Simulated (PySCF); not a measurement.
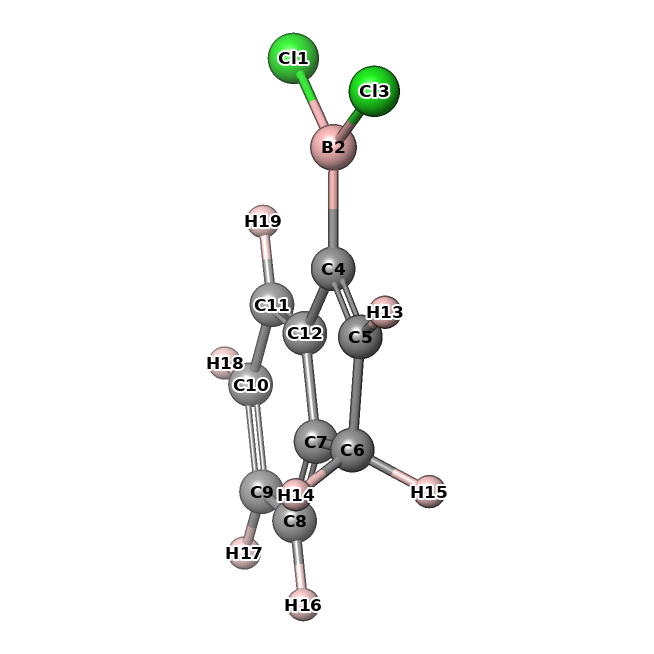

C7 lies behind C6. The molecule seen a little off the C6–C7 bond, C6 in front. Distant atoms are faded towards the background colour. Computed geometry: PBE0-D3(BJ)/def2-SVP optimisation. No frequency run is at hand to confirm it as a minimum.

> What is the torsion angle C5–C6–C7–C8? The sign is positive where the front bond must turn clockwise to cover the back bond.

180°, antiperiplanar (anti).

Run time: the PBE0-D3(BJ)/def2-SVP geometry optimisation behind this (19 atoms in its input) needed 3.4 min of wall time on one thread of Arm Neoverse V1, with a peak memory of 1.1 GiB. The host was shared, so the time is rough.
